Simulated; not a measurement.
Nudged elastic band of AlBSiH6O (part 1 of 2)

- system: AlBSiH6O
- method: RKS LDA/def2-SVP

The run did not end well. It belongs to a series of runs on one base structure; here: band between the two ends.

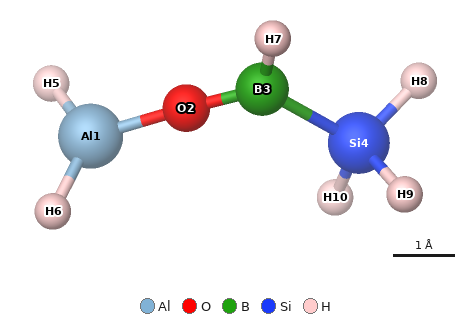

**Figure 1.** The input geometry (ball-and-stick view, seen at a tilt; atoms are numbered from 1 in the order of the input). Sticks mark near contacts.

The input:
```yaml
crystal:
  periodic: [false, false, false]
  atoms:
    - { symbol: Al, position_ang: [-0.660951, 1.673993, -1.764782] }
    - { symbol: O, position_ang: [0.273764, 0.638899, -0.773972] }
    - { symbol: B, position_ang: [0.953513, -0.17275, 0.032359] }
    - { symbol: Si, position_ang: [0.009863, -1.296776, 1.428588] }
    - { symbol: H, position_ang: [-1.15339, 1.054238, -3.142101] }
    - { symbol: H, position_ang: [-0.916497, 3.13171, -1.186983] }
    - { symbol: H, position_ang: [2.17948, -0.219941, -0.074667] }
    - { symbol: H, position_ang: [0.403143, -2.752453, 1.32904] }
    - { symbol: H, position_ang: [0.408075, -0.844208, 2.816007] }
    - { symbol: H, position_ang: [-1.496979, -1.212703, 1.336521] }
basis:
  gaussian: { orbitals: def2-SVP }
hamiltonian:
  xc: lda
neb:
  order_check: false
  images: 5
  f_tol: 0.05
  max_iterations: 60
  final_atoms:
    - { symbol: Al, position_ang: [-0.66038979, 1.67879973, -1.76270043] }
    - { symbol: O, position_ang: [0.27370123, 0.65410329, -0.76072334] }
    - { symbol: B, position_ang: [0.95294522, -0.15886397, 0.0445694] }
    - { symbol: Si, position_ang: [0.00895045, -1.29551381, 1.42928582] }
    - { symbol: H, position_ang: [-1.16272012, 1.03790237, -3.12680654] }
    - { symbol: H, position_ang: [-0.90523653, 3.14749192, -1.20880446] }
    - { symbol: H, position_ang: [2.1784615, -0.21208568, -0.06581194] }
    - { symbol: H, position_ang: [0.51394185, -0.97786794, 2.81878751] }
    - { symbol: H, position_ang: [0.2921428, -2.76373466, 1.20423562] }
    - { symbol: H, position_ang: [-1.4917756, -1.11022225, 1.42797835] }
  initial_path:
    images:
      - { positions_ang: [[-0.660951, 1.673993, -1.764782], [0.273764, 0.638899, -0.773972], [0.953513, -0.17275, 0.032359], [0.009863, -1.296776, 1.428588], [-1.15339, 1.054238, -3.142101], [-0.916497, 3.13171, -1.186983], [2.17948, -0.219941, -0.074667], [0.403143, -2.752453, 1.32904], [0.408075, -0.844208, 2.816007], [-1.496979, -1.212703, 1.336521]] }
      - { positions_ang: [[-0.6383943, 1.65682475, -1.71625449], [0.25399027, 0.59142299, -0.75045894], [0.91108896, -0.25403395, 0.04495627], [-0.02984845, -1.26363888, 1.49363372], [-0.76058647, 1.41096317, -3.0717656], [-1.26115648, 2.79592723, -1.16102007], [2.09914391, -0.38051006, -0.12267562], [0.32723694, -2.70946915, 1.49999047], [0.62129167, -0.6735013, 2.37755046], [-1.52274505, -1.1739758, 1.40605381]] }
      - { positions_ang: [[-0.61583759, 1.63965651, -1.66772697], [0.23421654, 0.54394697, -0.72694587], [0.86866491, -0.3353179, 0.05755354], [-0.06955991, -1.23050177, 1.55867943], [-0.36778294, 1.76768833, -3.0014302], [-1.60581595, 2.46014447, -1.13505713], [2.01880782, -0.54107912, -0.17068425], [0.25133088, -2.6664853, 1.67094093], [0.83450835, -0.50279459, 1.93909391], [-1.54851109, -1.13524859, 1.47558661]] }
      - { positions_ang: [[-0.59328089, 1.62248826, -1.61919946], [0.2144428, 0.49647096, -0.70343281], [0.82624087, -0.41660186, 0.0701508], [-0.10927136, -1.19736465, 1.62372515], [0.02502058, 2.1244135, -2.9310948], [-1.95047543, 2.1243617, -1.1090942], [1.93847173, -0.70164819, -0.21869287], [0.17542482, -2.62350145, 1.8418914], [1.04772502, -0.33208789, 1.50063737], [-1.57427714, -1.09652139, 1.54511942]] }
      - { positions_ang: [[-0.61565052, 1.64125875, -1.66703311], [0.23419561, 0.54901507, -0.72252965], [0.86847565, -0.33068923, 0.06162367], [-0.06986409, -1.23008104, 1.55891204], [-0.37089298, 1.76224312, -2.99633205], [-1.60206246, 2.46540511, -1.14233095], [2.01846832, -0.53846069, -0.16773256], [0.28826383, -2.07495694, 2.16752344], [0.79586428, -1.14263681, 1.40183679], [-1.54677663, -1.10108834, 1.5060724]] }
      - { positions_ang: [[-0.63802016, 1.66002924, -1.71486677], [0.25394842, 0.60155918, -0.7416265], [0.91071043, -0.2447766, 0.05309653], [-0.03045682, -1.26279742, 1.49409893], [-0.76680655, 1.40007275, -3.06156929], [-1.2536495, 2.80644851, -1.17556771], [2.09846491, -0.37527318, -0.11677225], [0.40110284, -1.52641244, 2.49315547], [0.54400354, -1.95318573, 1.3030362], [-1.51927611, -1.1056553, 1.46702538]] }
      - { positions_ang: [[-0.66038979, 1.67879973, -1.76270043], [0.27370123, 0.65410329, -0.76072334], [0.95294522, -0.15886397, 0.0445694], [0.00895045, -1.29551381, 1.42928582], [-1.16272012, 1.03790237, -3.12680654], [-0.90523653, 3.14749192, -1.20880446], [2.1784615, -0.21208568, -0.06581194], [0.51394185, -0.97786794, 2.81878751], [0.2921428, -2.76373466, 1.20423562], [-1.4917756, -1.11022225, 1.42797835]] }
```

Command:
```bash
dft run input.yaml --threads 2 --pin off --max-ram 3072MiB --backend cpu --events-out ev --progress --plain --runs-dir out
```

What the program printed:
```
Engine: dft, x86_64-unknown-linux-gnu
Functional definition: SPW92
  exchange = slater_x
  correlation = pw_c
1034 factors; their error is unknown
mean field evaluation 1: about -17199.5749 eV, gradient 5.5e1 eV
mean field evaluation 2: about -17145.5898 eV, gradient 1.5e2 eV
mean field evaluation 4: about -17205.9573 eV, gradient 7.4e0 eV
mean field evaluation 8: about -17206.1315 eV, gradient 1.3e-1 eV
mean field evaluation 16: about -17206.0723 eV, gradient 5.9e-5 eV
mean field -17206.07228506 eV, -632.3114937812 hartree, gradient 5.9e-5 eV, S^2 0.000000; 0 other end points of the search recorded, 0 dependent functions left out
the calculation of the forces begins
reference -17206.07232927 eV, -632.3114954058 hartree; 23, 23 occupied and 71, 71 virtual orbitals, 1034 factors
1034 factors; their error is unknown
mean field evaluation 32: about -17206.0728 eV, gradient 2.1e-4 eV
mean field -17206.07279193 eV, -632.3115124086 hartree, gradient 2.8e-5 eV, S^2 0.000000; 0 other end points of the search recorded, 0 dependent functions left out
[... from here on the field's lines of each further geometry are left out, up to the last ...]
NEB iter   1: max|band force component| = 5.258e1 eV/Å  barrier→ = 16.4641 eV  barrier← = 16.4646 eV  Δτ_max = 0.1972 Å  (179 SCF iters)
NEB iter   2: max|band force component| = 2.615e1 eV/Å  barrier→ = 9.2241 eV  barrier← = 9.2246 eV  Δτ_max = 0.1935 Å  (152 SCF iters)
NEB iter   3: max|band force component| = 1.183e1 eV/Å  barrier→ = 5.4124 eV  barrier← = 5.4129 eV  Δτ_max = 0.2000 Å  (144 SCF iters)
NEB iter   4: max|band force component| = 3.783e0 eV/Å  barrier→ = 3.6018 eV  barrier← = 3.6023 eV  Δτ_max = 0.2000 Å  (148 SCF iters)
NEB iter   5: max|band force component| = 2.653e0 eV/Å  barrier→ = 2.3507 eV  barrier← = 2.3512 eV  Δτ_max = 0.2000 Å  (142 SCF iters)
NEB iter   6: max|band force component| = 1.055e0 eV/Å  barrier→ = 2.3087 eV  barrier← = 2.3093 eV  Δτ_max = 0.2000 Å  (149 SCF iters)
NEB iter   7: max|band force component| = 1.129e0 eV/Å  barrier→ = 2.4713 eV  barrier← = 2.4718 eV  Δτ_max = 0.1999 Å  (143 SCF iters)
NEB iter   8: max|band force component| = 1.663e0 eV/Å  barrier→ = 2.3150 eV  barrier← = 2.3155 eV  Δτ_max = 0.1016 Å  (148 SCF iters)
NEB iter   9: max|band force component| = 1.271e0 eV/Å  barrier→ = 2.1825 eV  barrier← = 2.1830 eV  Δτ_max = 0.1026 Å  (138 SCF iters)
NEB iter  10: max|band force component| = 1.206e0 eV/Å  barrier→ = 2.0779 eV  barrier← = 2.0784 eV  Δτ_max = 0.1021 Å  (136 SCF iters)
NEB iter  11: max|band force component| = 7.634e-1 eV/Å  barrier→ = 1.9250 eV  barrier← = 1.9255 eV  Δτ_max = 0.1991 Å  (137 SCF iters)
NEB iter  12: max|band force component| = 4.643e-1 eV/Å  barrier→ = 1.7556 eV  barrier← = 1.7562 eV  CI = image 3  Δτ_max = 0.1973 Å  (136 SCF iters)
NEB iter  13: max|band force component| = 4.403e-1 eV/Å  barrier→ = 1.8012 eV  barrier← = 1.8017 eV  CI = image 3  Δτ_max = 0.0928 Å  (139 SCF iters)
NEB iter  14: max|band force component| = 4.140e-1 eV/Å  barrier→ = 1.7723 eV  barrier← = 1.7728 eV  CI = image 3  Δτ_max = 0.0461 Å  (138 SCF iters)
NEB iter  15: max|band force component| = 3.860e-1 eV/Å  barrier→ = 1.7610 eV  barrier← = 1.7615 eV  CI = image 3  Δτ_max = 0.0457 Å  (137 SCF iters)
NEB iter  16: max|band force component| = 3.462e-1 eV/Å  barrier→ = 1.7487 eV  barrier← = 1.7492 eV  CI = image 3  Δτ_max = 0.0909 Å  (137 SCF iters)
NEB iter  17: max|band force component| = 2.866e-1 eV/Å  barrier→ = 1.7241 eV  barrier← = 1.7246 eV  CI = image 3  Δτ_max = 0.1800 Å  (138 SCF iters)
NEB iter  18: max|band force component| = 2.119e-1 eV/Å  barrier→ = 1.6814 eV  barrier← = 1.6819 eV  CI = image 3  Δτ_max = 0.1780 Å  (135 SCF iters)
NEB iter  19: max|band force component| = 5.081e-1 eV/Å  barrier→ = 1.6841 eV  barrier← = 1.6846 eV  CI = image 3  Δτ_max = 0.0900 Å  (136 SCF iters)
NEB iter  20: max|band force component| = 2.295e-1 eV/Å  barrier→ = 1.6587 eV  barrier← = 1.6592 eV  CI = image 3  Δτ_max = 0.1820 Å  (136 SCF iters)
NEB iter  21: max|band force component| = 2.687e-1 eV/Å  barrier→ = 1.6438 eV  barrier← = 1.6443 eV  CI = image 3  Δτ_max = 0.0906 Å  (137 SCF iters)
NEB iter  22: max|band force component| = 2.324e-1 eV/Å  barrier→ = 1.6260 eV  barrier← = 1.6265 eV  CI = image 3  Δτ_max = 0.0453 Å  (135 SCF iters)
NEB iter  23: max|band force component| = 2.125e-1 eV/Å  barrier→ = 1.6257 eV  barrier← = 1.6262 eV  CI = image 3  Δτ_max = 0.0454 Å  (139 SCF iters)
NEB iter  24: max|band force component| = 2.076e-1 eV/Å  barrier→ = 1.6130 eV  barrier← = 1.6135 eV  CI = image 3  Δτ_max = 0.0454 Å  (136 SCF iters)
NEB iter  25: max|band force component| = 2.359e-1 eV/Å  barrier→ = 1.6041 eV  barrier← = 1.6046 eV  CI = image 3  Δτ_max = 0.0455 Å  (137 SCF iters)
NEB iter  26: max|band force component| = 2.570e-1 eV/Å  barrier→ = 1.5911 eV  barrier← = 1.5916 eV  CI = image 3  Δτ_max = 0.0911 Å  (137 SCF iters)
NEB iter  27: max|band force component| = 2.802e-1 eV/Å  barrier→ = 1.5687 eV  barrier← = 1.5692 eV  CI = image 3  Δτ_max = 0.1517 Å  (136 SCF iters)
NEB iter  28: max|band force component| = 3.808e-1 eV/Å  barrier→ = 1.5220 eV  barrier← = 1.5225 eV  CI = image 3  Δτ_max = 0.1835 Å  (139 SCF iters)
NEB iter  29: max|band force component| = 6.961e-1 eV/Å  barrier→ = 1.4146 eV  barrier← = 1.4151 eV  CI = image 3  Δτ_max = 0.1850 Å  (138 SCF iters)
NEB iter  30: max|band force component| = 1.061e0 eV/Å  barrier→ = 1.2687 eV  barrier← = 1.2692 eV  CI = image 3  Δτ_max = 0.2000 Å  (145 SCF iters)
NEB iter  31: max|band force component| = 1.264e0 eV/Å  barrier→ = 1.1914 eV  barrier← = 1.1919 eV  CI = image 3  Δτ_max = 0.2000 Å  (137 SCF iters)
NEB iter  32: max|band force component| = 1.724e0 eV/Å  barrier→ = 0.9150 eV  barrier← = 0.9155 eV  CI = image 3  Δτ_max = 0.2000 Å  (137 SCF iters)
NEB iter  33: max|band force component| = 1.777e0 eV/Å  barrier→ = 0.7219 eV  barrier← = 0.7224 eV  CI = image 3  Δτ_max = 0.2000 Å  (137 SCF iters)
NEB iter  34: max|band force component| = 1.558e0 eV/Å  barrier→ = 0.6674 eV  barrier← = 0.6679 eV  CI = image 2  Δτ_max = 0.1972 Å  (135 SCF iters)
NEB iter  35: max|band force component| = 1.166e0 eV/Å  barrier→ = 0.6762 eV  barrier← = 0.6767 eV  CI = image 2  Δτ_max = 0.2000 Å  (139 SCF iters)
NEB iter  36: max|band force component| = 1.508e0 eV/Å  barrier→ = 0.8782 eV  barrier← = 0.8787 eV  CI = image 2  Δτ_max = 0.2000 Å  (143 SCF iters)
NEB iter  37: max|band force component| = 1.044e0 eV/Å  barrier→ = 0.8258 eV  barrier← = 0.8263 eV  CI = image 2  Δτ_max = 0.1007 Å  (143 SCF iters)
NEB iter  38: max|band force component| = 7.664e-1 eV/Å  barrier→ = 0.7736 eV  barrier← = 0.7741 eV  CI = image 2  Δτ_max = 0.2000 Å  (138 SCF iters)
NEB iter  39: max|band force component| = 4.936e-1 eV/Å  barrier→ = 0.6879 eV  barrier← = 0.6884 eV  CI = image 2  Δτ_max = 0.2000 Å  (145 SCF iters)
NEB iter  40: max|band force component| = 5.124e-1 eV/Å  barrier→ = 0.6577 eV  barrier← = 0.6582 eV  CI = image 2  Δτ_max = 0.1013 Å  (138 SCF iters)
NEB iter  41: max|band force component| = 4.858e-1 eV/Å  barrier→ = 0.6811 eV  barrier← = 0.6816 eV  CI = image 2  Δτ_max = 0.1004 Å  (139 SCF iters)
NEB iter  42: max|band force component| = 5.633e-1 eV/Å  barrier→ = 0.7056 eV  barrier← = 0.7062 eV  CI = image 2  Δτ_max = 0.1022 Å  (137 SCF iters)
NEB iter  43: max|band force component| = 5.892e-1 eV/Å  barrier→ = 0.7110 eV  barrier← = 0.7115 eV  CI = image 2  Δτ_max = 0.2000 Å  (136 SCF iters)
NEB iter  44: max|band force component| = 6.144e-1 eV/Å  barrier→ = 0.7413 eV  barrier← = 0.7418 eV  CI = image 2  Δτ_max = 0.2000 Å  (141 SCF iters)
NEB iter  45: max|band force component| = 6.457e-1 eV/Å  barrier→ = 0.7907 eV  barrier← = 0.7912 eV  CI = image 2  Δτ_max = 0.2000 Å  (137 SCF iters)
NEB iter  46: max|band force component| = 8.356e-1 eV/Å  barrier→ = 0.8457 eV  barrier← = 0.8462 eV  CI = image 2  Δτ_max = 0.2000 Å  (139 SCF iters)
NEB iter  47: max|band force component| = 1.003e0 eV/Å  barrier→ = 1.0649 eV  barrier← = 1.0654 eV  CI = image 2  Δτ_max = 0.1942 Å  (140 SCF iters)
NEB iter  48: max|band force component| = 1.259e0 eV/Å  barrier→ = 1.3512 eV  barrier← = 1.3517 eV  CI = image 2  Δτ_max = 0.2000 Å  (145 SCF iters)
NEB iter  49: max|band force component| = 1.151e0 eV/Å  barrier→ = 1.4794 eV  barrier← = 1.4799 eV  CI = image 2  Δτ_max = 0.2000 Å  (137 SCF iters)
NEB iter  50: max|band force component| = 1.173e0 eV/Å  barrier→ = 1.7947 eV  barrier← = 1.7952 eV  CI = image 2  Δτ_max = 0.2000 Å  (137 SCF iters)
NEB iter  51: max|band force component| = 1.649e0 eV/Å  barrier→ = 2.0502 eV  barrier← = 2.0507 eV  CI = image 2  Δτ_max = 0.2000 Å  (138 SCF iters)
NEB iter  52: max|band force component| = 1.271e0 eV/Å  barrier→ = 2.2590 eV  barrier← = 2.2595 eV  CI = image 2  Δτ_max = 0.2000 Å  (151 SCF iters)
NEB iter  53: max|band force component| = 7.476e-1 eV/Å  barrier→ = 1.9738 eV  barrier← = 1.9744 eV  CI = image 2  Δτ_max = 0.1977 Å  (143 SCF iters)
NEB iter  54: max|band force component| = 1.045e0 eV/Å  barrier→ = 1.9328 eV  barrier← = 1.9333 eV  CI = image 2  Δτ_max = 0.2000 Å  (138 SCF iters)
NEB iter  55: max|band force component| = 9.042e-1 eV/Å  barrier→ = 1.6078 eV  barrier← = 1.6083 eV  CI = image 2  Δτ_max = 0.1991 Å  (137 SCF iters)
NEB iter  56: max|band force component| = 1.052e0 eV/Å  barrier→ = 1.5077 eV  barrier← = 1.5082 eV  CI = image 2  Δτ_max = 0.1975 Å  (139 SCF iters)
NEB iter  57: max|band force component| = 9.162e-1 eV/Å  barrier→ = 1.5325 eV  barrier← = 1.5330 eV  CI = image 2  Δτ_max = 0.1993 Å  (135 SCF iters)
NEB iter  58: max|band force component| = 8.763e-1 eV/Å  barrier→ = 1.2927 eV  barrier← = 1.2932 eV  CI = image 2  Δτ_max = 0.1965 Å  (144 SCF iters)
NEB iter  59: max|band force component| = 8.074e-1 eV/Å  barrier→ = 1.0682 eV  barrier← = 1.0687 eV  CI = image 2  Δτ_max = 0.1954 Å  (136 SCF iters)
the calculation of the forces begins
reference -17205.85602517 eV, -632.3035463770 hartree; 23, 23 occupied and 71, 71 virtual orbitals, 1034 factors
these checks for a lower state are left out or cut short: starts, cluster_reference, orbital_swaps, neighbouring_geometries, increment
1034 factors; their error is unknown
mean field evaluation 2208: about -17206.0072 eV, gradient 3.1e-4 eV
mean field -17206.00721045 eV, -632.3091023335 hartree, gradient 2.0e-5 eV, S^2 0.000000; 0 other end points of the search recorded, 0 dependent functions left out
the calculation of the forces begins
reference -17206.00725157 eV, -632.3091038447 hartree; 23, 23 occupied and 71, 71 virtual orbitals, 1034 factors
NEB iter  60: max|band force component| = 6.508e-1 eV/Å  barrier→ = 1.0064 eV  barrier← = 1.0069 eV  CI = image 2  Δτ_max = 0.1983 Å  (135 SCF iters)
```

Cost: the LDA/def2-SVP path search behind this (10 atoms in its input) lasted 3.1 min of wall time on 2 threads of Intel Xeon Platinum 8488C (Sapphire Rapids), with a peak memory of 0.15 GiB. The host was shared, so the time is rough. The program was a development build.
